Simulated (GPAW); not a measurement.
# Where the electrons go in RbCl

RbCl in the cubic space group Fm3̄m, with a = 6.680 Å. Plotted is the PBE density from GPAW (a 450 eV cutoff and 5 × 5 × 5 k-points) minus the superposed densities of free spherical atoms, in a plane that holds the shortest Rb–Cl distance. The geometry is the one relaxed with PBE. Red marks more electrons than in the free atoms, blue fewer; grey discs hide the 0.65 Å about each nucleus in or near the plane.

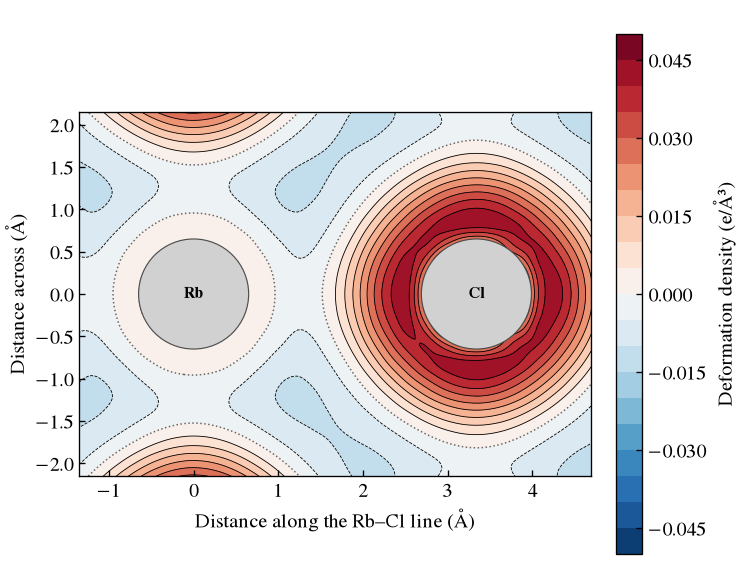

Rb and Cl are 3.34 Å apart. Along the line between them the deformation density peaks 0.89 Å from Cl, at 0.047 e/Å³; halfway it is 0.004 e/Å³. Hardly any density gathers halfway, as is usual where the bonding is mostly ionic. Counted over the region closer to an atom than to any other, the charges are Cl −0.28 e and Rb +0.28 e (positive where electrons were lost). In the whole cell, more than half an ångström from the nuclei, the deformation density runs from −0.013 to 0.048 e/Å³.

Values given without a source come from calculations.

Run time: 4.6 s on 4 MPI ranks of Arm Neoverse V2, shared host (GPAW, SCF and density, PBE, RbCl, 2 atoms, k-mesh 5×5×5, cutoff 450 eV).
